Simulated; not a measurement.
## CH8AlN: molecular dynamics (part 1 of 4)

System: CH8AlN.
Method: RKS PBE/6-31G*.

It belongs to a series of runs on one base structure; here: dynamics from the highest image of the converged band.

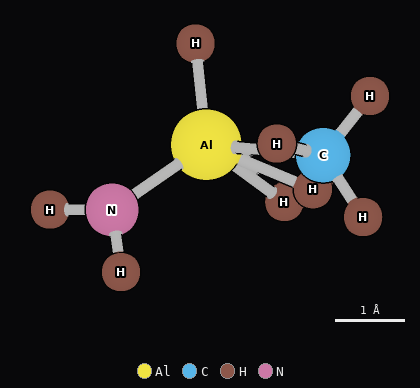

**Figure 1.** The starting structure (ball-and-stick view, seen at a tilt). Sticks mark near contacts. Bond lengths as drawn: Al–C 2.15 Å, Al–H 1.59 to 1.78 Å, Al–N 1.81 Å, C–H 1.10 to 1.11 Å and H–N 1.02 Å.

Summary

- outcome: finished
- mean temperature over the second half: 1136 K
- trajectory: 200 steps, 100 fs
- ensemble: nve
- temperature in the input: 300.0 K
- time step: 0.5 fs
- potential energy (last step): −9246.0266 eV
- mean-field energy (last step): −9246.0266 eV
- largest force (length of the vector) (last step): 1.640 eV/Å
- hardware: 1 thread of Arm Neoverse V1, 24 GiB of memory available, shared host
- wall time: 6.6 min
- peak memory: 0.11 GiB

Notes

So short a trajectory is not equilibrated.

The input
```yaml
crystal:
  periodic: [false, false, false]
  atoms:
    - { symbol: Al, position_ang: [-0.02838, -0.376349, 0.035457] }
    - { symbol: C, position_ang: [-0.141944, -0.168373, 2.168216] }
    - { symbol: H, position_ang: [-0.867781, -0.630325, 2.859546] }
    - { symbol: H, position_ang: [0.846281, -0.130149, 2.653112] }
    - { symbol: H, position_ang: [-0.496839, 0.874223, 2.024529] }
    - { symbol: H, position_ang: [1.4417, -0.084822, -0.493372] }
    - { symbol: "N", position_ang: [-1.515538, 0.327793, -0.712868] }
    - { symbol: H, position_ang: [-2.446208, 0.212165, -0.308535] }
    - { symbol: H, position_ang: [-1.60178, 0.349943, -1.731299] }
    - { symbol: H, position_ang: [-0.050886, -2.096136, 0.505056] }
    - { symbol: H, position_ang: [-0.121927, -1.421667, 1.355858] }
basis:
  gaussian: { orbitals: "6-31G*" }
hamiltonian:
  xc: pbe
md:
  timestep: 0.5
  n_steps: 200
  ensemble: nve
  temperature: 300.0
  initial_velocities: maxwell_boltzmann
  seed: 7144
```

Command:
```bash
dft run input.yaml --threads 1 --pin off --max-ram 2048MiB --backend cpu --events-out ev --progress --plain --runs-dir out
```

Log
```
Engine: dft, aarch64-unknown-linux-gnu
Functional definition: PBE
  parameter kappa = 0.804
  parameter beta = 0.06672455060314922
  exchange = pbe_x(kappa = kappa, mu = beta*pi^2/3)
  correlation = pbe_c(beta = beta)
919 factors; their error is unknown
mean field evaluation 1: about -9231.7219 eV, gradient 7.9e1 eV
mean field evaluation 2: about -9183.9315 eV, gradient 1.4e2 eV
mean field evaluation 4: about -9244.5682 eV, gradient 1.5e1 eV
mean field evaluation 8: about -9245.0937 eV, gradient 1.2e-1 eV
mean field evaluation 16: about -9245.0574 eV, gradient 7.2e-5 eV
mean field -9245.05738578 eV, -339.7495924023 hartree, gradient 7.2e-5 eV, S^2 0.000000; 0 other end points of the search recorded, 0 dependent functions left out
the calculation of the forces begins
reference -9245.05742793 eV, -339.7495939513 hartree; 17, 17 occupied and 48, 48 virtual orbitals, 919 factors
md step     0: t =     0.00 fs  T =   300.0 K  F+E_penalty+E_count = -9245.05738578 eV  E_kin = 0.349002 eV  conserved = -9244.70838378 eV  (25 SCF iters)
these checks for a lower state are left out or cut short: starts, cluster_reference, orbital_swaps, neighbouring_geometries, increment
919 factors; their error is unknown
mean field -9245.04954033 eV, -339.7493040873 hartree, gradient 7.4e-6 eV, S^2 0.000000; 0 other end points of the search recorded, 0 dependent functions left out
the calculation of the forces begins
reference -9245.04958252 eV, -339.7493056381 hartree; 17, 17 occupied and 48, 48 virtual orbitals, 919 factors
md step     1: t =     0.50 fs  T =   293.4 K  F+E_penalty+E_count = -9245.04954033 eV  E_kin = 0.341286 eV  conserved = -9244.70825436 eV  (28 SCF iters)
[... from here on the SCF iterations and repeated set-up lines of each step are left out, up to the last step ...]
md step     2: t =     1.00 fs  T =   275.1 K  F+E_penalty+E_count = -9245.02779385 eV  E_kin = 0.319994 eV  conserved = -9244.70779969 eV  (28 SCF iters)
md step     3: t =     1.50 fs  T =   251.1 K  F+E_penalty+E_count = -9244.99934112 eV  E_kin = 0.292154 eV  conserved = -9244.70718683 eV  (28 SCF iters)
md step     4: t =     2.00 fs  T =   229.5 K  F+E_penalty+E_count = -9244.97372886 eV  E_kin = 0.267041 eV  conserved = -9244.70668796 eV  (28 SCF iters)
md step     5: t =     2.50 fs  T =   216.7 K  F+E_penalty+E_count = -9244.95868534 eV  E_kin = 0.252150 eV  conserved = -9244.70653490 eV  (28 SCF iters)
md step     6: t =     3.00 fs  T =   214.8 K  F+E_penalty+E_count = -9244.95662218 eV  E_kin = 0.249852 eV  conserved = -9244.70677058 eV  (29 SCF iters)
md step     7: t =     3.50 fs  T =   220.7 K  F+E_penalty+E_count = -9244.96396195 eV  E_kin = 0.256729 eV  conserved = -9244.70723330 eV  (29 SCF iters)
md step     8: t =     4.00 fs  T =   228.5 K  F+E_penalty+E_count = -9244.97352986 eV  E_kin = 0.265847 eV  conserved = -9244.70768308 eV  (29 SCF iters)
md step     9: t =     4.50 fs  T =   232.3 K  F+E_penalty+E_count = -9244.97820148 eV  E_kin = 0.270257 eV  conserved = -9244.70794429 eV  (28 SCF iters)
md step    10: t =     5.00 fs  T =   228.4 K  F+E_penalty+E_count = -9244.97368592 eV  E_kin = 0.265726 eV  conserved = -9244.70796035 eV  (28 SCF iters)
md step    11: t =     5.50 fs  T =   216.4 K  F+E_penalty+E_count = -9244.95952857 eV  E_kin = 0.251761 eV  conserved = -9244.70776762 eV  (28 SCF iters)
md step    12: t =     6.00 fs  T =   198.7 K  F+E_penalty+E_count = -9244.93863953 eV  E_kin = 0.231194 eV  conserved = -9244.70744539 eV  (28 SCF iters)
md step    13: t =     6.50 fs  T =   179.6 K  F+E_penalty+E_count = -9244.91606921 eV  E_kin = 0.208986 eV  conserved = -9244.70708355 eV  (28 SCF iters)
md step    14: t =     7.00 fs  T =   164.0 K  F+E_penalty+E_count = -9244.89754664 eV  E_kin = 0.190774 eV  conserved = -9244.70677229 eV  (28 SCF iters)
md step    15: t =     7.50 fs  T =   155.9 K  F+E_penalty+E_count = -9244.88799615 eV  E_kin = 0.181399 eV  conserved = -9244.70659705 eV  (28 SCF iters)
md step    16: t =     8.00 fs  T =   157.8 K  F+E_penalty+E_count = -9244.89017033 eV  E_kin = 0.183550 eV  conserved = -9244.70661996 eV  (28 SCF iters)
md step    17: t =     8.50 fs  T =   169.2 K  F+E_penalty+E_count = -9244.90370088 eV  E_kin = 0.196852 eV  conserved = -9244.70684935 eV  (27 SCF iters)
md step    18: t =     9.00 fs  T =   187.2 K  F+E_penalty+E_count = -9244.92503303 eV  E_kin = 0.217820 eV  conserved = -9244.70721339 eV  (28 SCF iters)
md step    19: t =     9.50 fs  T =   207.2 K  F+E_penalty+E_count = -9244.94860272 eV  E_kin = 0.241036 eV  conserved = -9244.70756659 eV  (28 SCF iters)
md step    20: t =    10.00 fs  T =   224.7 K  F+E_penalty+E_count = -9244.96910724 eV  E_kin = 0.261363 eV  conserved = -9244.70774474 eV  (28 SCF iters)
md step    21: t =    10.50 fs  T =   237.6 K  F+E_penalty+E_count = -9244.98400705 eV  E_kin = 0.276354 eV  conserved = -9244.70765267 eV  (27 SCF iters)
md step    22: t =    11.00 fs  T =   247.2 K  F+E_penalty+E_count = -9244.99492845 eV  E_kin = 0.287591 eV  conserved = -9244.70733771 eV  (28 SCF iters)
md step    23: t =    11.50 fs  T =   257.8 K  F+E_penalty+E_count = -9245.00690467 eV  E_kin = 0.299920 eV  conserved = -9244.70698499 eV  (28 SCF iters)
md step    24: t =    12.00 fs  T =   274.0 K  F+E_penalty+E_count = -9245.02558914 eV  E_kin = 0.318781 eV  conserved = -9244.70680829 eV  (28 SCF iters)
md step    25: t =    12.50 fs  T =   298.4 K  F+E_penalty+E_count = -9245.05407462 eV  E_kin = 0.347168 eV  conserved = -9244.70690703 eV  (28 SCF iters)
md step    26: t =    13.00 fs  T =   330.3 K  F+E_penalty+E_count = -9245.09140520 eV  E_kin = 0.384198 eV  conserved = -9244.70720718 eV  (28 SCF iters)
md step    27: t =    13.50 fs  T =   366.3 K  F+E_penalty+E_count = -9245.13365515 eV  E_kin = 0.426132 eV  conserved = -9244.70752327 eV  (28 SCF iters)
md step    28: t =    14.00 fs  T =   403.2 K  F+E_penalty+E_count = -9245.17668373 eV  E_kin = 0.469011 eV  conserved = -9244.70767287 eV  (28 SCF iters)
md step    29: t =    14.50 fs  T =   439.5 K  F+E_penalty+E_count = -9245.21883772 eV  E_kin = 0.511262 eV  conserved = -9244.70757608 eV  (28 SCF iters)
md step    30: t =    15.00 fs  T =   476.8 K  F+E_penalty+E_count = -9245.26205155 eV  E_kin = 0.554734 eV  conserved = -9244.70731762 eV  (28 SCF iters)
md step    31: t =    15.50 fs  T =   518.6 K  F+E_penalty+E_count = -9245.31045237 eV  E_kin = 0.603328 eV  conserved = -9244.70712476 eV  (28 SCF iters)
md step    32: t =    16.00 fs  T =   567.1 K  F+E_penalty+E_count = -9245.36697093 eV  E_kin = 0.659771 eV  conserved = -9244.70720043 eV  (28 SCF iters)
md step    33: t =    16.50 fs  T =   621.4 K  F+E_penalty+E_count = -9245.43043456 eV  E_kin = 0.722905 eV  conserved = -9244.70752968 eV  (28 SCF iters)
md step    34: t =    17.00 fs  T =   677.3 K  F+E_penalty+E_count = -9245.49582200 eV  E_kin = 0.787929 eV  conserved = -9244.70789317 eV  (28 SCF iters)
md step    35: t =    17.50 fs  T =   730.1 K  F+E_penalty+E_count = -9245.55747624 eV  E_kin = 0.849399 eV  conserved = -9244.70807722 eV  (28 SCF iters)
md step    36: t =    18.00 fs  T =   777.3 K  F+E_penalty+E_count = -9245.61232008 eV  E_kin = 0.904287 eV  conserved = -9244.70803358 eV  (28 SCF iters)
md step    37: t =    18.50 fs  T =   819.1 K  F+E_penalty+E_count = -9245.66073854 eV  E_kin = 0.952884 eV  conserved = -9244.70785455 eV  (26 SCF iters)
md step    38: t =    19.00 fs  T =   857.6 K  F+E_penalty+E_count = -9245.70533700 eV  E_kin = 0.997677 eV  conserved = -9244.70765953 eV  (28 SCF iters)
md step    39: t =    19.50 fs  T =   895.4 K  F+E_penalty+E_count = -9245.74916758 eV  E_kin = 1.041651 eV  conserved = -9244.70751645 eV  (28 SCF iters)
md step    40: t =    20.00 fs  T =   934.5 K  F+E_penalty+E_count = -9245.79460109 eV  E_kin = 1.087156 eV  conserved = -9244.70744537 eV  (28 SCF iters)
md step    41: t =    20.50 fs  T =   976.0 K  F+E_penalty+E_count = -9245.84286189 eV  E_kin = 1.135388 eV  conserved = -9244.70747387 eV  (28 SCF iters)
md step    42: t =    21.00 fs  T =  1019.3 K  F+E_penalty+E_count = -9245.89350990 eV  E_kin = 1.185848 eV  conserved = -9244.70766238 eV  (28 SCF iters)
md step    43: t =    21.50 fs  T =  1062.1 K  F+E_penalty+E_count = -9245.94359205 eV  E_kin = 1.235560 eV  conserved = -9244.70803227 eV  (28 SCF iters)
md step    44: t =    22.00 fs  T =  1099.5 K  F+E_penalty+E_count = -9245.98756043 eV  E_kin = 1.279126 eV  conserved = -9244.70843404 eV  (27 SCF iters)
md step    45: t =    22.50 fs  T =  1127.1 K  F+E_penalty+E_count = -9246.01970340 eV  E_kin = 1.311153 eV  conserved = -9244.70855054 eV  (28 SCF iters)
md step    46: t =    23.00 fs  T =  1143.7 K  F+E_penalty+E_count = -9246.03874101 eV  E_kin = 1.330558 eV  conserved = -9244.70818348 eV  (28 SCF iters)
md step    47: t =    23.50 fs  T =  1154.2 K  F+E_penalty+E_count = -9246.05035031 eV  E_kin = 1.342758 eV  conserved = -9244.70759232 eV  (27 SCF iters)
md step    48: t =    24.00 fs  T =  1165.5 K  F+E_penalty+E_count = -9246.06315023 eV  E_kin = 1.355819 eV  conserved = -9244.70733095 eV  (28 SCF iters)
md step    49: t =    24.50 fs  T =  1180.4 K  F+E_penalty+E_count = -9246.08083403 eV  E_kin = 1.373237 eV  conserved = -9244.70759690 eV  (27 SCF iters)
md step    50: t =    25.00 fs  T =  1196.0 K  F+E_penalty+E_count = -9246.09940174 eV  E_kin = 1.391392 eV  conserved = -9244.70800998 eV  (27 SCF iters)
md step    51: t =    25.50 fs  T =  1207.2 K  F+E_penalty+E_count = -9246.11249624 eV  E_kin = 1.404361 eV  conserved = -9244.70813567 eV  (28 SCF iters)
md step    52: t =    26.00 fs  T =  1211.9 K  F+E_penalty+E_count = -9246.11781864 eV  E_kin = 1.409906 eV  conserved = -9244.70791290 eV  (28 SCF iters)
md step    53: t =    26.50 fs  T =  1212.7 K  F+E_penalty+E_count = -9246.11836278 eV  E_kin = 1.410803 eV  conserved = -9244.70756026 eV  (28 SCF iters)
md step    54: t =    27.00 fs  T =  1213.8 K  F+E_penalty+E_count = -9246.11934357 eV  E_kin = 1.412032 eV  conserved = -9244.70731169 eV  (28 SCF iters)
md step    55: t =    27.50 fs  T =  1218.3 K  F+E_penalty+E_count = -9246.12457202 eV  E_kin = 1.417282 eV  conserved = -9244.70729009 eV  (28 SCF iters)
md step    56: t =    28.00 fs  T =  1226.6 K  F+E_penalty+E_count = -9246.13440139 eV  E_kin = 1.426897 eV  conserved = -9244.70750423 eV  (26 SCF iters)
md step    57: t =    28.50 fs  T =  1235.8 K  F+E_penalty+E_count = -9246.14549861 eV  E_kin = 1.437622 eV  conserved = -9244.70787649 eV  (27 SCF iters)
md step    58: t =    29.00 fs  T =  1241.1 K  F+E_penalty+E_count = -9246.15209761 eV  E_kin = 1.443843 eV  conserved = -9244.70825436 eV  (27 SCF iters)
md step    59: t =    29.50 fs  T =  1237.9 K  F+E_penalty+E_count = -9246.14851391 eV  E_kin = 1.440096 eV  conserved = -9244.70841802 eV  (28 SCF iters)
md step    60: t =    30.00 fs  T =  1224.5 K  F+E_penalty+E_count = -9246.13264745 eV  E_kin = 1.424503 eV  conserved = -9244.70814461 eV  (27 SCF iters)
md step    61: t =    30.50 fs  T =  1205.0 K  F+E_penalty+E_count = -9246.10927424 eV  E_kin = 1.401878 eV  conserved = -9244.70739642 eV  (27 SCF iters)
md step    62: t =    31.00 fs  T =  1189.4 K  F+E_penalty+E_count = -9246.09017858 eV  E_kin = 1.383620 eV  conserved = -9244.70655838 eV  (27 SCF iters)
md step    63: t =    31.50 fs  T =  1187.7 K  F+E_penalty+E_count = -9246.08797921 eV  E_kin = 1.381648 eV  conserved = -9244.70633153 eV  (27 SCF iters)
md step    64: t =    32.00 fs  T =  1202.4 K  F+E_penalty+E_count = -9246.10582284 eV  E_kin = 1.398763 eV  conserved = -9244.70705984 eV  (27 SCF iters)
md step    65: t =    32.50 fs  T =  1224.4 K  F+E_penalty+E_count = -9246.13261081 eV  E_kin = 1.424369 eV  conserved = -9244.70824184 eV  (27 SCF iters)
md step    66: t =    33.00 fs  T =  1238.9 K  F+E_penalty+E_count = -9246.15030234 eV  E_kin = 1.441281 eV  conserved = -9244.70902175 eV  (27 SCF iters)
md step    67: t =    33.50 fs  T =  1235.7 K  F+E_penalty+E_count = -9246.14652985 eV  E_kin = 1.437549 eV  conserved = -9244.70898123 eV  (27 SCF iters)
md step    68: t =    34.00 fs  T =  1214.6 K  F+E_penalty+E_count = -9246.12128323 eV  E_kin = 1.412996 eV  conserved = -9244.70828741 eV  (27 SCF iters)
md step    69: t =    34.50 fs  T =  1184.1 K  F+E_penalty+E_count = -9246.08487401 eV  E_kin = 1.377512 eV  conserved = -9244.70736204 eV  (26 SCF iters)
md step    70: t =    35.00 fs  T =  1156.2 K  F+E_penalty+E_count = -9246.05159274 eV  E_kin = 1.344999 eV  conserved = -9244.70659419 eV  (27 SCF iters)
md step    71: t =    35.50 fs  T =  1140.9 K  F+E_penalty+E_count = -9246.03350071 eV  E_kin = 1.327263 eV  conserved = -9244.70623795 eV  (27 SCF iters)
md step    72: t =    36.00 fs  T =  1143.1 K  F+E_penalty+E_count = -9246.03623765 eV  E_kin = 1.329836 eV  conserved = -9244.70640211 eV  (27 SCF iters)
md step    73: t =    36.50 fs  T =  1160.6 K  F+E_penalty+E_count = -9246.05723868 eV  E_kin = 1.350197 eV  conserved = -9244.70704122 eV  (29 SCF iters)
md step    74: t =    37.00 fs  T =  1185.1 K  F+E_penalty+E_count = -9246.08655553 eV  E_kin = 1.378625 eV  conserved = -9244.70793077 eV  (28 SCF iters)
md step    75: t =    37.50 fs  T =  1205.1 K  F+E_penalty+E_count = -9246.11057310 eV  E_kin = 1.401899 eV  conserved = -9244.70867390 eV  (27 SCF iters)
md step    76: t =    38.00 fs  T =  1211.5 K  F+E_penalty+E_count = -9246.11826023 eV  E_kin = 1.409412 eV  conserved = -9244.70884775 eV  (26 SCF iters)
md step    77: t =    38.50 fs  T =  1202.7 K  F+E_penalty+E_count = -9246.10743339 eV  E_kin = 1.399096 eV  conserved = -9244.70833772 eV  (27 SCF iters)
md step    78: t =    39.00 fs  T =  1185.0 K  F+E_penalty+E_count = -9246.08608466 eV  E_kin = 1.378511 eV  conserved = -9244.70757369 eV  (28 SCF iters)
md step    79: t =    39.50 fs  T =  1167.9 K  F+E_penalty+E_count = -9246.06586525 eV  E_kin = 1.358691 eV  conserved = -9244.70717379 eV  (27 SCF iters)
md step    80: t =    40.00 fs  T =  1156.9 K  F+E_penalty+E_count = -9246.05311586 eV  E_kin = 1.345842 eV  conserved = -9244.70727351 eV  (28 SCF iters)
md step    81: t =    40.50 fs  T =  1151.1 K  F+E_penalty+E_count = -9246.04667431 eV  E_kin = 1.339161 eV  conserved = -9244.70751345 eV  (27 SCF iters)
md step    82: t =    41.00 fs  T =  1147.7 K  F+E_penalty+E_count = -9246.04279751 eV  E_kin = 1.335188 eV  conserved = -9244.70760948 eV  (29 SCF iters)
md step    83: t =    41.50 fs  T =  1144.9 K  F+E_penalty+E_count = -9246.03952980 eV  E_kin = 1.331950 eV  conserved = -9244.70757960 eV  (28 SCF iters)
md step    84: t =    42.00 fs  T =  1142.7 K  F+E_penalty+E_count = -9246.03687988 eV  E_kin = 1.329337 eV  conserved = -9244.70754261 eV  (28 SCF iters)
md step    85: t =    42.50 fs  T =  1141.2 K  F+E_penalty+E_count = -9246.03520152 eV  E_kin = 1.327645 eV  conserved = -9244.70755608 eV  (27 SCF iters)
md step    86: t =    43.00 fs  T =  1140.3 K  F+E_penalty+E_count = -9246.03420379 eV  E_kin = 1.326579 eV  conserved = -9244.70762430 eV  (28 SCF iters)
md step    87: t =    43.50 fs  T =  1139.0 K  F+E_penalty+E_count = -9246.03274633 eV  E_kin = 1.325001 eV  conserved = -9244.70774566 eV  (28 SCF iters)
md step    88: t =    44.00 fs  T =  1135.5 K  F+E_penalty+E_count = -9246.02883932 eV  E_kin = 1.320924 eV  conserved = -9244.70791523 eV  (28 SCF iters)
md step    89: t =    44.50 fs  T =  1127.6 K  F+E_penalty+E_count = -9246.01983027 eV  E_kin = 1.311751 eV  conserved = -9244.70807973 eV  (28 SCF iters)
md step    90: t =    45.00 fs  T =  1113.4 K  F+E_penalty+E_count = -9246.00340644 eV  E_kin = 1.295314 eV  conserved = -9244.70809199 eV  (28 SCF iters)
md step    91: t =    45.50 fs  T =  1093.6 K  F+E_penalty+E_count = -9245.97993483 eV  E_kin = 1.272173 eV  conserved = -9244.70776157 eV  (28 SCF iters)
md step    92: t =    46.00 fs  T =  1072.8 K  F+E_penalty+E_count = -9245.95513000 eV  E_kin = 1.248044 eV  conserved = -9244.70708577 eV  (28 SCF iters)
md step    93: t =    46.50 fs  T =  1060.0 K  F+E_penalty+E_count = -9245.93958249 eV  E_kin = 1.233090 eV  conserved = -9244.70649256 eV  (28 SCF iters)
md step    94: t =    47.00 fs  T =  1062.0 K  F+E_penalty+E_count = -9245.94210855 eV  E_kin = 1.235508 eV  conserved = -9244.70660066 eV  (28 SCF iters)
md step    95: t =    47.50 fs  T =  1077.4 K  F+E_penalty+E_count = -9245.96089321 eV  E_kin = 1.253398 eV  conserved = -9244.70749499 eV  (26 SCF iters)
md step    96: t =    48.00 fs  T =  1095.1 K  F+E_penalty+E_count = -9245.98247803 eV  E_kin = 1.273966 eV  conserved = -9244.70851209 eV  (28 SCF iters)
md step    97: t =    48.50 fs  T =  1102.4 K  F+E_penalty+E_count = -9245.99135941 eV  E_kin = 1.282424 eV  conserved = -9244.70893516 eV  (28 SCF iters)
md step    98: t =    49.00 fs  T =  1093.4 K  F+E_penalty+E_count = -9245.98065310 eV  E_kin = 1.272045 eV  conserved = -9244.70860803 eV  (28 SCF iters)
md step    99: t =    49.50 fs  T =  1071.9 K  F+E_penalty+E_count = -9245.95484590 eV  E_kin = 1.246978 eV  conserved = -9244.70786799 eV  (28 SCF iters)
md step   100: t =    50.00 fs  T =  1046.9 K  F+E_penalty+E_count = -9245.92502401 eV  E_kin = 1.217857 eV  conserved = -9244.70716691 eV  (28 SCF iters)
md step   101: t =    50.50 fs  T =  1027.4 K  F+E_penalty+E_count = -9245.90198463 eV  E_kin = 1.195186 eV  conserved = -9244.70679909 eV  (28 SCF iters)
md step   102: t =    51.00 fs  T =  1018.3 K  F+E_penalty+E_count = -9245.89151221 eV  E_kin = 1.184678 eV  conserved = -9244.70683433 eV  (28 SCF iters)
md step   103: t =    51.50 fs  T =  1019.4 K  F+E_penalty+E_count = -9245.89307025 eV  E_kin = 1.185880 eV  conserved = -9244.70719005 eV  (27 SCF iters)
md step   104: t =    52.00 fs  T =  1025.8 K  F+E_penalty+E_count = -9245.90101657 eV  E_kin = 1.193307 eV  conserved = -9244.70770992 eV  (28 SCF iters)
md step   105: t =    52.50 fs  T =  1030.7 K  F+E_penalty+E_count = -9245.90720950 eV  E_kin = 1.199040 eV  conserved = -9244.70816987 eV  (28 SCF iters)
```
